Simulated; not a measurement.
# States layer by layer in Cu(100)-(2x1)-O, hollow site

The density of states of Cu(100)-(2x1)-O, hollow site, projected onto the atoms of each layer (PBEsol, 12 × 24 k-points in the plane). Symbols along the top name the layers, the dashed line is the Fermi level. The brightest or darkest 1 % of values share one colour.

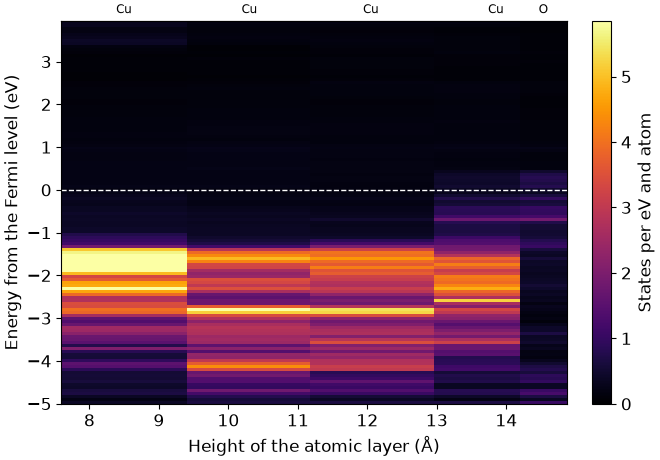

Within 1 eV of the Fermi level the O layer at 14.5 Å has the most states, 0.60 per eV and atom, and the Cu layer at 12.1 Å the fewest, 0.23.

Values given without a source come from calculations.

The run (SCF and DOS, PBEsol, Cu8O, 9 atoms, k-mesh 12×24×1, cutoff 420 eV) took 84 s on 4 threads of Intel Xeon at 2.60GHz (Ice Lake), shared host.
